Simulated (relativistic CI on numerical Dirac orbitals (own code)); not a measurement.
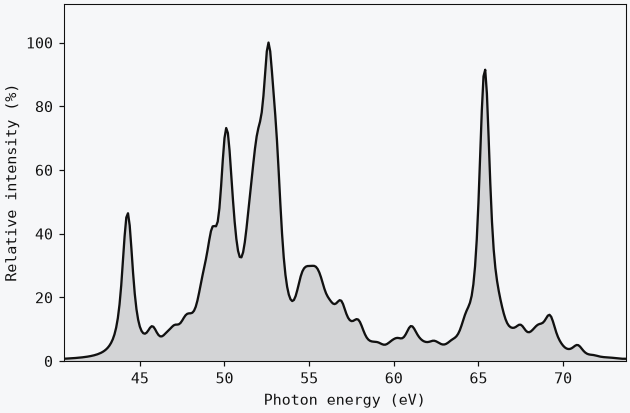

O₂,₃ X-ray absorption of Os⁴⁺, [Xe] 4f¹⁴ 5d⁴, in a field of D3d symmetry with 10Dq = 39,450, Dσ = −410, Dτ = 270 cm⁻¹. Multiplet model: relativistic Dirac–Coulomb–Breit theory, one configuration a step, Slater integrals scaled by 0.8, 10 K, Voigt broadening (Lorentzian 0.6 eV, Gaussian 0.3 eV full widths), computed with a radial Dirac CI code.

Give the peaks, the centroid and the ground-state spin.

The main maxima lie at 44.3 eV (46), 45.7 eV (11), 50.1 eV (73), 52.6 eV (100), 55.2 eV (30), 56.8 eV (19), 57.8 eV (13), 61.0 eV (11), 65.4 eV (91), 67.5 eV (11) and 69.2 eV (15), heights in % of the largest; the centroid is at 55.2 eV. The ground state has S = 1.00.

Caveat: free-ion energies, so absolute edge positions are off by a few eV from solids; core and valence shell share one n, so the strongest features autoionise and are far broader and can lie several eV off in experiment.
